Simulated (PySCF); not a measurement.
# Geometry relaxation of CH9NSi2

CH9NSi2, SMILES [SiH3]CN[SiH3], computed with PBE0-D3(BJ)/def2-SVP geometry optimisation, gas phase (PySCF 2.14.0).

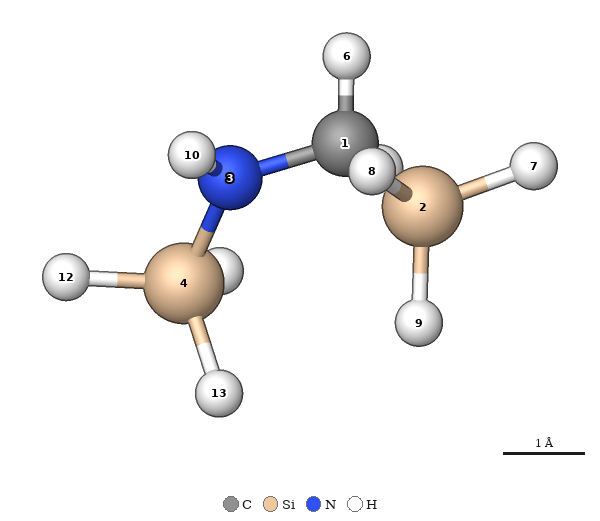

The starting structure (ball-and-stick view, seen at a tilt; atoms are numbered from 1 in the order of the input).

**The input**
```
{"job": {"xc": "PBE0", "basis": "def2-SVP", "d3": "d3bj", "grid": 2, "kind": "geom", "shake": 0.01}, "charge": 0, "multiplicity": 1}
C      0.966489    -0.285306     0.306008
Si    -0.110503    -1.754360     0.872081
N      0.192110     0.986584     0.217759
Si    -0.553783     1.545756    -1.189270
H      1.361982    -0.459110    -0.697871
H      1.794839    -0.117360     0.976857
H      0.763703    -2.935050     0.925026
H     -0.618402    -1.445245     2.203757
H     -1.216329    -1.951765    -0.035987
H     -0.188555     1.234086     1.129577
H      0.418270     1.546839    -2.232479
H     -1.046586     2.880161    -0.813994
H     -1.753026     0.737399    -1.654061
```

The first line tells a small driver script what to run in PySCF; the rest is the geometry in Å.

Hardware: 1 CPU thread, shared host.

Run as:
```bash
OMP_NUM_THREADS=1 python <driver script> task.json out
```

**The program's output**
```
step   0  E = -676.63185798  max force = 0.032088
step   1  E = -676.63968765  max force = 0.007371
step   2  E = -676.63995892  max force = 0.001995
step   3  E = -676.63998528  max force = 0.000477
step   4  E = -676.63999373  max force = 0.000408
optimisation converged
```

**Trajectory as extended XYZ (Å, eV, eV/Å), 5 frames, from step=0 to step=4**
```
13
Properties=species:S:1:pos:R:3:forces:R:3 step=0 energy=-18412.09068
C     0.9665   -0.2853    0.3060   -1.5289   1.0415  -0.4610
Si   -0.1105   -1.7544    0.8721    1.1301   0.6011  -0.1296
N     0.1921    0.9866    0.2178    0.9177  -1.4005   1.5848
Si   -0.5538    1.5458   -1.1893   -1.6501  -0.0294   0.2466
H     1.3620   -0.4591   -0.6979    0.3445  -0.3086  -0.1894
H     1.7948   -0.1174    0.9769    0.7883  -0.1390   0.4284
H     0.7637   -2.9350    0.9250    0.1359  -0.5496   0.0712
H    -0.6184   -1.4452    2.2038   -0.2982   0.0928   0.6689
H    -1.2163   -1.9518   -0.0360   -0.7309  -0.1713  -0.6093
H    -0.1886    1.2341    1.1296   -0.0301   0.1875  -0.2702
H     0.4183    1.5468   -2.2325    0.8982   0.0674  -1.1259
H    -1.0466    2.8802   -0.8140   -0.1711   0.4864  -0.1410
H    -1.7530    0.7374   -1.6541    0.1945   0.1218  -0.0735
13
Properties=species:S:1:pos:R:3:forces:R:3 step=1 energy=-18412.30374
C     0.9069   -0.2633    0.2833    0.3790  -0.1721   0.0503
Si   -0.0581   -1.7885    0.8845   -0.1039   0.0422  -0.0044
N     0.1233    0.9512    0.2348   -0.0894   0.0482   0.1713
Si   -0.6594    1.5573   -1.1771   -0.1093   0.1700  -0.1800
H     1.3132   -0.4787   -0.7238   -0.0526   0.0198   0.0736
H     1.8049   -0.1340    0.9234   -0.0754   0.0184  -0.0816
H     0.7831   -3.0250    0.9607    0.0493   0.0461  -0.0172
H    -0.6047   -1.5044    2.2485   -0.0073   0.0031   0.0100
H    -1.2031   -2.0377   -0.0390   -0.0587  -0.0304  -0.0185
H    -0.2365    1.2554    1.1325    0.0336  -0.0194   0.0432
H     0.3304    1.6160   -2.2864    0.1278  -0.0131  -0.1055
H    -1.1632    2.9339   -0.8792    0.0003  -0.0650   0.0675
H    -1.8070    0.7416   -1.6855   -0.0936  -0.0476  -0.0088
13
Properties=species:S:1:pos:R:3:forces:R:3 step=2 energy=-18412.31112
C     0.9159   -0.2675    0.2842    0.1026  -0.0693   0.0241
Si   -0.0659   -1.7824    0.8848   -0.0351   0.0216  -0.0117
N     0.1245    0.9467    0.2328   -0.0494   0.0129   0.0465
Si   -0.6599    1.5566   -1.1844   -0.0184   0.0328  -0.0735
H     1.3188   -0.4845   -0.7209   -0.0216  -0.0003  -0.0039
H     1.8119   -0.1339    0.9210   -0.0217   0.0117  -0.0141
H     0.7874   -3.0098    0.9609    0.0173   0.0003  -0.0008
H    -0.6120   -1.4951    2.2490   -0.0028   0.0021  -0.0054
H    -1.2142   -2.0401   -0.0375    0.0028   0.0015   0.0067
H    -0.2326    1.2464    1.1337    0.0166   0.0055  -0.0022
H     0.3391    1.6272   -2.2958    0.0100  -0.0148   0.0034
H    -1.1695    2.9212   -0.8560   -0.0136  -0.0114   0.0225
H    -1.8135    0.7389   -1.6950    0.0133   0.0075   0.0083
13
Properties=species:S:1:pos:R:3:forces:R:3 step=3 energy=-18412.31184
C     0.9183   -0.2702    0.2829    0.0113  -0.0043   0.0059
Si   -0.0683   -1.7801    0.8851   -0.0001   0.0021  -0.0015
N     0.1237    0.9446    0.2327   -0.0245  -0.0152   0.0006
Si   -0.6593    1.5569   -1.1863    0.0207   0.0097  -0.0031
H     1.3162   -0.4880   -0.7237   -0.0104   0.0000  -0.0081
H     1.8146   -0.1340    0.9170    0.0017   0.0037  -0.0002
H     0.7876   -3.0064    0.9618   -0.0012  -0.0024   0.0031
H    -0.6133   -1.4893    2.2489   -0.0023   0.0005  -0.0021
H    -1.2177   -2.0379   -0.0353    0.0051   0.0030   0.0007
H    -0.2313    1.2438    1.1344    0.0106   0.0085  -0.0023
H     0.3451    1.6324   -2.2933   -0.0066  -0.0025   0.0072
H    -1.1777    2.9152   -0.8463   -0.0079  -0.0016   0.0035
H    -1.8080    0.7367   -1.7011    0.0036  -0.0014  -0.0038
13
Properties=species:S:1:pos:R:3:forces:R:3 step=4 energy=-18412.31207
C     0.9189   -0.2724    0.2810   -0.0117   0.0170  -0.0051
Si   -0.0687   -1.7797    0.8870    0.0080  -0.0038   0.0022
N     0.1225    0.9418    0.2318   -0.0197  -0.0197  -0.0041
Si   -0.6583    1.5583   -1.1870    0.0210  -0.0036   0.0171
H     1.3123   -0.4910   -0.7272   -0.0034  -0.0023  -0.0032
H     1.8165   -0.1342    0.9124    0.0082  -0.0009  -0.0007
H     0.7862   -3.0068    0.9658   -0.0054  -0.0017   0.0033
H    -0.6130   -1.4853    2.2501   -0.0012   0.0006  -0.0003
H    -1.2187   -2.0372   -0.0323    0.0024   0.0009  -0.0029
H    -0.2305    1.2411    1.1341    0.0064   0.0108  -0.0013
H     0.3494    1.6415   -2.2900   -0.0055   0.0051   0.0010
H    -1.1848    2.9116   -0.8395   -0.0021   0.0003  -0.0020
H    -1.8019    0.7360   -1.7094    0.0030  -0.0027  -0.0042
```

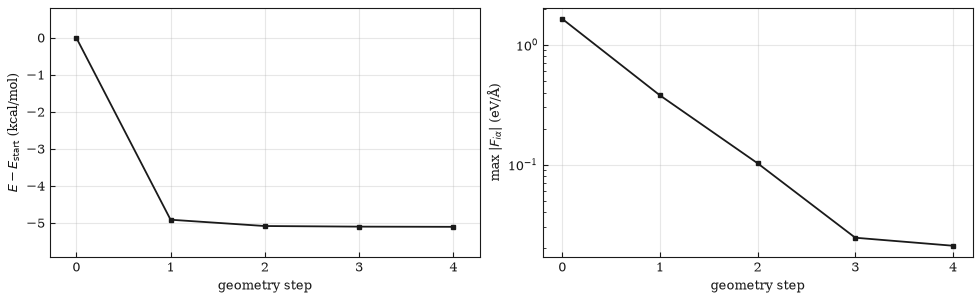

Progress of the relaxation, step by step (steps are counted from 0).

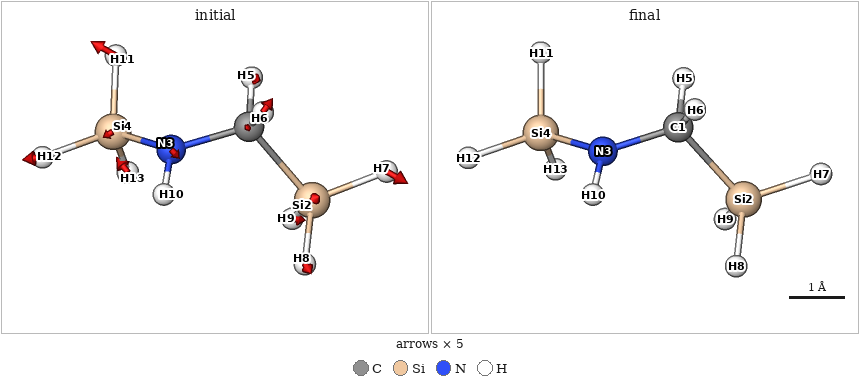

Before (left) and after (right) the relaxation, at one scale (ball-and-stick view, seen at a tilt). The red arrows give the displacements, magnified 5 times. Over 4 geometry steps the energy falls by 5.11 kcal/mol. The largest force component goes from 1.7 to 0.021 eV/Å. The atom that moves furthest after the best rigid fit is H11 (0.11 Å). Largest moves by element: H 0.11 Å, Si 0.05 Å, N 0.05 Å, C 0.02 Å. Among the contacts that change: Si4–H11 1.426 → 1.496 Å, Si2–H9 1.444 → 1.495 Å, N3–Si4 1.688 → 1.733 Å, C1–N3 1.492 → 1.453 Å. Among the angles that change: C1–Si2–H7 107.1° → 111.7°, H5–C1–H6 108.5° → 104.9°, C1–N3–H10 110.4° → 114.0°. (Atoms are counted from 1 in the order of the input.)

**Results in brief**

| quantity | value |
| --- | --- |
| outcome | converged |
| total energy | −676.639994 hartree |
| dipole moment | 0.84 D |
| point group | C1 |
| wall time | 32 s |
| peak memory | 0.59 GiB |

Hardware: one thread of Arm Neoverse V1. The machine was shared with other jobs.
